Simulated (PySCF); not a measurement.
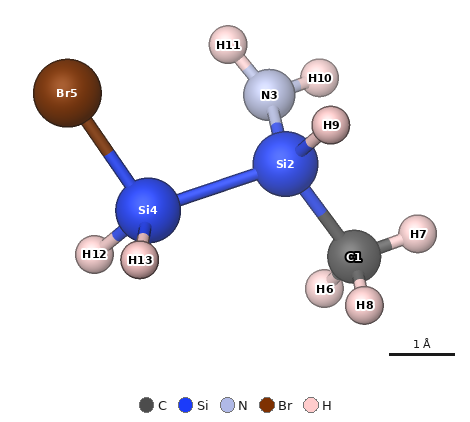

The structure as given in the input (ball-and-stick view, seen at a tilt; atoms are numbered from 1 in the order of the input).

# CH8BrNSi2: NMR shielding calculation

- system: CH8BrNSi2
- method: GIAO PBE/6-311G** NMR shielding, non-relativistic, gas phase (PySCF 2.14.0)

The geometry comes from this level: GFN2-xTB. It belongs to a series of runs on one base structure; here: PBE/6-311G**; guess huckel. Figures and captions count atoms from 1; the log counts them from 0 in places.

**Input file**
```
{"job": {"kind": "nmr", "xc": "PBE", "basis": "6-311G**", "pop": true, "scf": {"guess": "huckel"}}, "charge": 0, "multiplicity": 1}
C     -1.724430     0.504068    -0.614249
Si    -0.338135    -0.382362     0.320069
N      0.291961    -1.573894    -0.752549
Si     1.441879     1.029557     0.719887
Br     3.127827    -0.197094     1.537943
H     -1.374778     0.923013    -1.552874
H     -2.535939    -0.179137    -0.843093
H     -2.139381     1.314319    -0.022773
H     -0.901860    -0.912016     1.582188
H     -0.335605    -2.170908    -1.267375
H      1.117984    -2.091305    -0.495080
H      2.097022     1.704001    -0.400275
H      1.269066     2.032246     1.770453
```

The first line tells a small driver script what to run in PySCF; the rest is the geometry in Å.

Machine: 1 CPU thread, shared host.

Launch command:
```bash
OMP_NUM_THREADS=1 python <driver script> task.json out
```

**The program's output**
```
final grid: 102104 points
cycle   1  E = -3246.1972402635  dE =  2.321e+00  |g| = 3.689e+00  |ddm| = 5.228e+00
cycle   2  E = -3188.5365925350  dE =  5.766e+01  |g| = 1.061e+01  |ddm| = 2.082e+01
cycle   3  E = -3246.9456781244  dE = -5.841e+01  |g| = 2.519e+00  |ddm| = 2.203e+01
cycle   4  E = -3247.0678790540  dE = -1.222e-01  |g| = 2.642e+00  |ddm| = 1.003e+01
cycle   5  E = -3249.8636563059  dE = -2.796e+00  |g| = 9.144e-01  |ddm| = 3.720e+00
cycle   6  E = -3250.0297908035  dE = -1.661e-01  |g| = 4.518e-01  |ddm| = 1.302e+00
cycle   7  E = -3250.0716408073  dE = -4.185e-02  |g| = 1.188e-01  |ddm| = 4.497e-01
cycle   8  E = -3250.0747113561  dE = -3.071e-03  |g| = 4.938e-02  |ddm| = 1.995e-01
cycle   9  E = -3250.0751656740  dE = -4.543e-04  |g| = 2.837e-02  |ddm| = 7.075e-02
cycle  10  E = -3250.0753730745  dE = -2.074e-04  |g| = 7.412e-03  |ddm| = 3.209e-02
cycle  11  E = -3250.0753879072  dE = -1.483e-05  |g| = 2.141e-03  |ddm| = 1.382e-02
cycle  12  E = -3250.0753893059  dE = -1.399e-06  |g| = 7.611e-04  |ddm| = 3.570e-03
cycle  13  E = -3250.0753894547  dE = -1.488e-07  |g| = 1.508e-04  |ddm| = 9.254e-04
cycle  14  E = -3250.0753894613  dE = -6.547e-09  |g| = 2.756e-05  |ddm| = 2.068e-04
cycle  15  E = -3250.0753894615  dE = -2.192e-10  |g| = 8.480e-06  |ddm| = 4.120e-05
converged SCF energy = -3250.0753894615

GIAO shielding tensors (ppm)
atom      isotropic    diamagn.    paramagn.     s11        s22        s33       span
  0 C      189.651     249.918     -60.266    178.819    194.506    195.629     16.810
  1 Si     366.263     879.805    -513.542    332.447    357.779    408.561     76.114
  2 N      259.667     315.352     -55.685    228.756    258.111    292.133     63.377
  3 Si     376.340     879.172    -502.832    321.710    367.275    440.036    118.327
  4 Br    2877.937    3122.541    -244.604   2765.735   2915.383   2952.693    186.958
  5 H       31.677      30.659       1.019     27.634     29.585     37.813     10.179
  6 H       31.521      29.989       1.531     27.333     29.087     38.143     10.810
  7 H       32.008      30.070       1.938     27.660     29.502     38.862     11.203
  8 H       26.174      29.337      -3.163     23.510     23.760     31.251      7.741
  9 H       31.991      30.529       1.462     24.252     28.652     43.069     18.817
 10 H       31.579      30.509       1.070     22.797     30.057     41.883     19.087
 11 H       26.524      28.943      -2.418     21.557     25.420     32.595     11.038
 12 H       26.637      28.593      -1.956     21.600     25.835     32.476     10.875
```

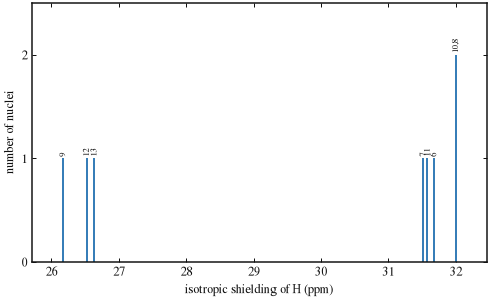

Isotropic shieldings of the hydrogen nuclei in this fixed geometry, labelled by atom number; shielding grows to the right, so chemical shift grows to the left. The least shielded is H9 (26.2 ppm), the most shielded H8 (32.0 ppm).

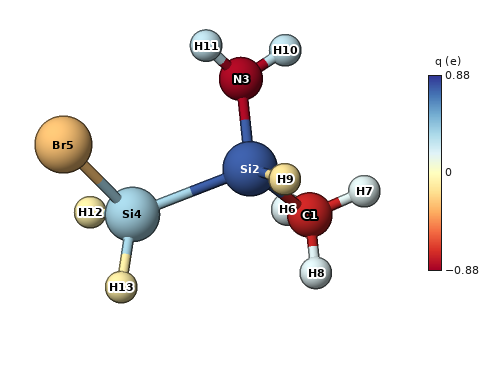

IAO charges, as the colour of each atom (ball-and-stick view, seen at a tilt; atoms are numbered from 1 in the order of the input). By element: C −0.73, Si +0.36 to +0.76, N −0.84, Br −0.27 and H −0.14 to +0.27 e.

**Key numbers**

```json
{"quantity": "outcome", "value": "converged"}
{"quantity": "total energy", "value": "−3250.075389 hartree"}
{"quantity": "HOMO", "value": "−5.96 eV"}
{"quantity": "LUMO", "value": "−1.57 eV"}
{"quantity": "dipole moment", "value": "2.88 D"}
{"quantity": "isotropic shielding, C", "value": "189.7 ppm"}
{"quantity": "isotropic shielding, Si", "value": "366.3 to 376.3 ppm"}
{"quantity": "isotropic shielding, N", "value": "259.7 ppm"}
{"quantity": "isotropic shielding, Br", "value": "2877.9 ppm"}
{"quantity": "isotropic shielding, H", "value": "26.2 to 32.0 ppm"}
{"quantity": "wall time", "value": "37 s"}
{"quantity": "peak memory", "value": "0.86 GiB"}
```

**Notes**

Settings chosen away from the usual ones: PBE/6-311G**; guess huckel. Spin–orbit coupling is left out, which matters for the heavy atoms.

Hardware used: one thread of Intel Xeon Platinum 8488C. The machine was shared with other jobs.
